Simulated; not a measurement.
## Single-point calculation of CH4FGeNS (charge −1)

System: CH4FGeNS, charge −1, multiplicity 2.
Method: UKS B2PLYP/6-31G.

The geometry comes from this level: PBE0-D4/def2-TZVP.

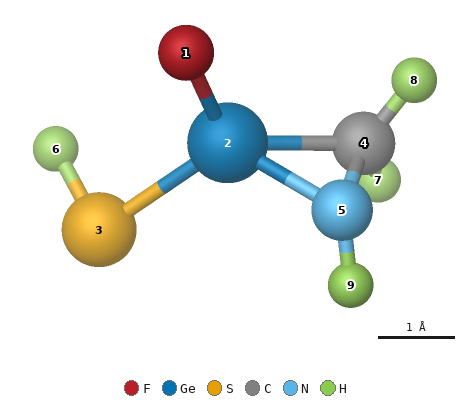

**Figure 1.** The input geometry (ball-and-stick view, seen at a tilt; atoms are numbered from 1 in the order of the input). Sticks mark near contacts.

**Input file**
```yaml
crystal:
  periodic: [false, false, false]
  atoms:
    - {symbol: F, position_ang: [0.841822, -1.858026, 1.121230]}
    - {symbol: Ge, position_ang: [0.448482, -0.339538, 0.392963]}
    - {symbol: S, position_ang: [1.904718, 1.176705, 0.977920]}
    - {symbol: C, position_ang: [-0.891533, -0.200417, -0.948043]}
    - {symbol: N, position_ang: [-1.339515, 0.056645, 0.466796]}
    - {symbol: H, position_ang: [2.933137, 0.558547, 0.371322]}
    - {symbol: H, position_ang: [-0.837498, 0.644387, -1.631831]}
    - {symbol: H, position_ang: [-1.323967, -1.092422, -1.392981]}
    - {symbol: H, position_ang: [-1.647047, 1.007718, 0.625625]}
basis:
  gaussian: {orbitals: 6-31G}
total_charge: -1
magnetization: {spin_polarized: true, initial_magnetization: 1}
hamiltonian: {xc: {name: B2PLYP}, dispersion: d4}
accuracy: high
scf: {lower_state_search: off}
output: {forces: true}
```

Hardware: 4 threads of Arm Neoverse V1, 23 GiB of memory available, shared host.

Launch command:
```bash
dft run in.yaml --threads 4 --pin off --events-out ev --progress --plain --max-ram 10444MiB
```

**Log**
```
Error: invalid value for `hamiltonian.dispersion`: no damping is tabulated for this functional; type it, or the functional that lends it
```

**Outcome**

- outcome: refused by the program

**Diagnosis**

A setting was made wrong on purpose: damping. The program refused the input: “invalid value for `hamiltonian.dispersion`: no damping is tabulated for this functional; type it, or the functional that lends it”

Time and hardware: the run behind this (9 atoms in its input) lasted 0.05 s of wall time on 4 threads of Arm Neoverse V1. The machine was shared with other jobs. The program was a development build.
